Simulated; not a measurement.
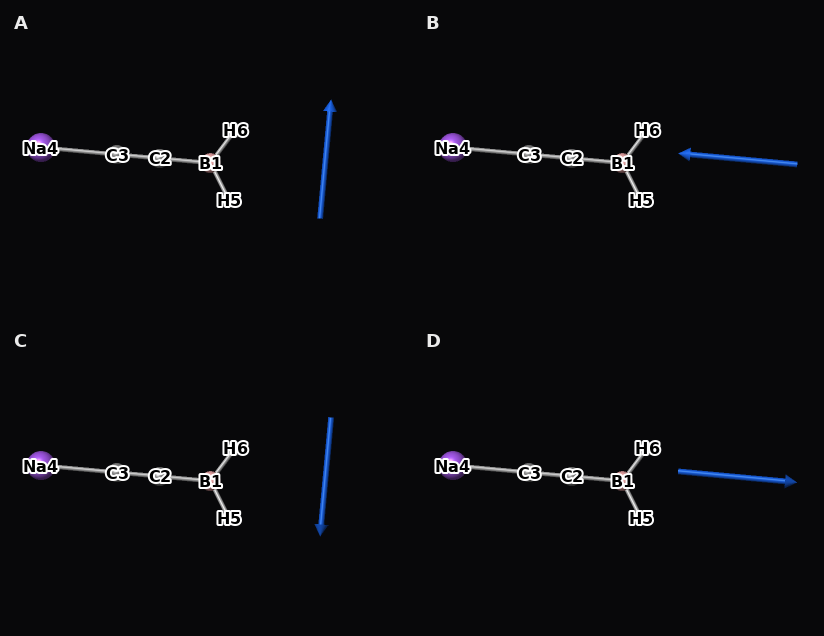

The same molecule four times, each with an arrow. The computed structure is the end point of a PBE-D4/def2-SVP optimisation. No frequency run is at hand to confirm it as a minimum. Level of theory: RKS PBE-D4/def2-SVP.

> Which arrow points along the dipole moment, from the negative to the positive end?

B. The dipole moment is 9.65 D; it points from the side of H5, H6 to the side of Na4 (the outermost atoms at the two ends).

Time and hardware: the run behind this (6 atoms in its input) took 4.9 s on 2 threads of Arm Neoverse V2. The host was shared, so the time is rough. The program was a development build.
